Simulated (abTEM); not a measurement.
# Diffracted beams against thickness: NaH along [001]

NaH in the cubic space group Fm3̄m; a = 4.808 Å. A parallel beam of 100 keV electrons enters along [001]; the intensities behind ever thicker crystals come from a multislice simulation (abTEM) with the atoms at rest. Each diffracted beam stands for itself alone; its equivalents by symmetry are as strong.

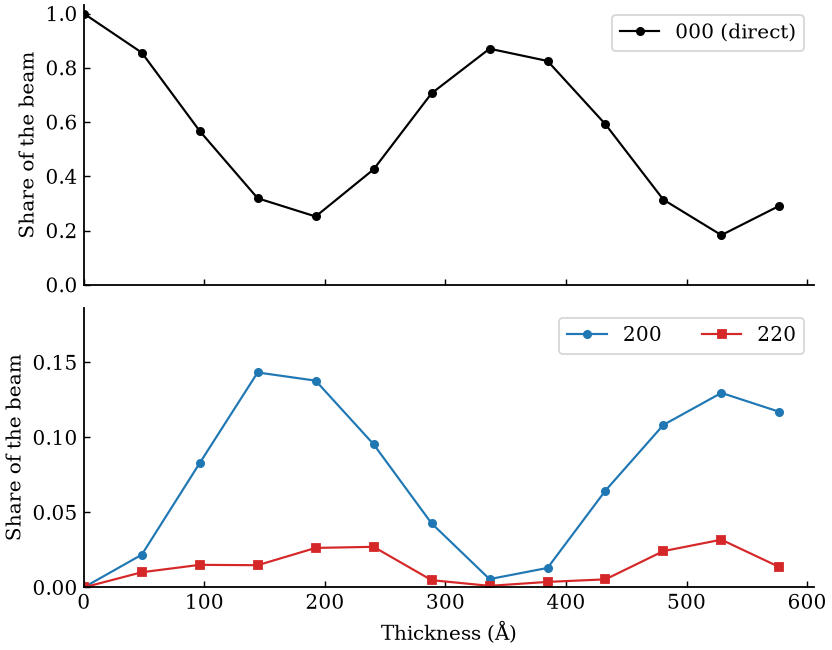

The direct beam falls to 25 % near 192 Å and is back at 87 % near 337 Å. This swing comes from repeated scattering: what leaves the direct beam returns to it further down. The strongest diffracted beam, 200, reaches 14.3 % at 144 Å. The potential includes the change by bonding. With free atoms instead, the largest difference among the thicknesses shown is on 000 at 433 Å: 49.9 instead of 59.2 %. The points lie 48 Å apart, so quicker swings would not show.

Measured cost: 23 s on 1 thread of Intel Xeon at 2.80GHz (Skylake/Cascade Lake), shared host (abTEM, diffraction pattern, NaH).
